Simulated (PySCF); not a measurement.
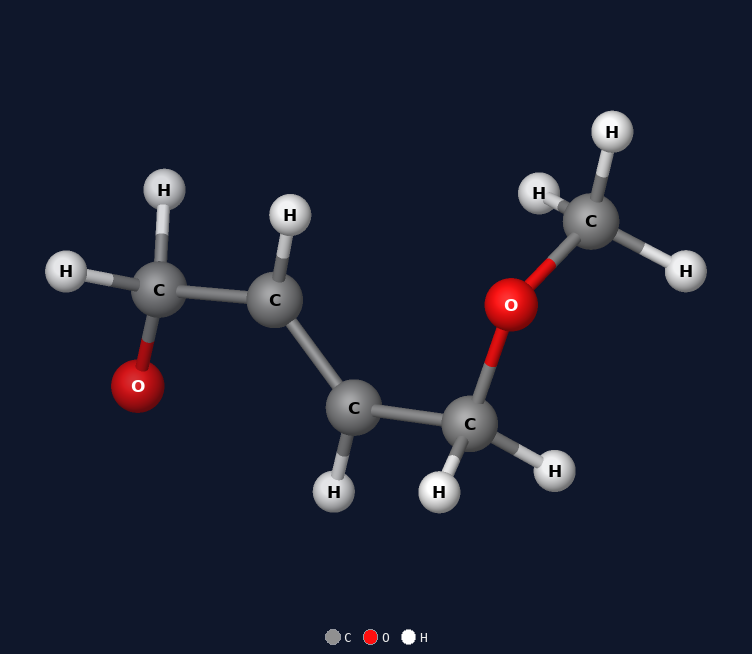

State: neutral, doublet. Computed geometry: GFN2-xTB optimisation. No frequency run is at hand to confirm it as a minimum. Level of theory: UKS B3LYP, pcH-1 on C H O, non-relativistic (PySCF 2.14.0).

Computed properties:

The species is C5H9O2 (`COC/C=C/C[O]`).
- ⟨S²⟩ of the determinant: 0.755
- isotropic g value: 2.01736

The run warned: orbitally degenerate or nearly so: second-order g, spin-orbit hyperfine and D do not apply.

The PySCF run behind this (16 atoms in its input) took 61 s (wall time) on one thread of Arm Neoverse V1, with a peak memory of 1 GiB. The host was shared, so the time is rough.
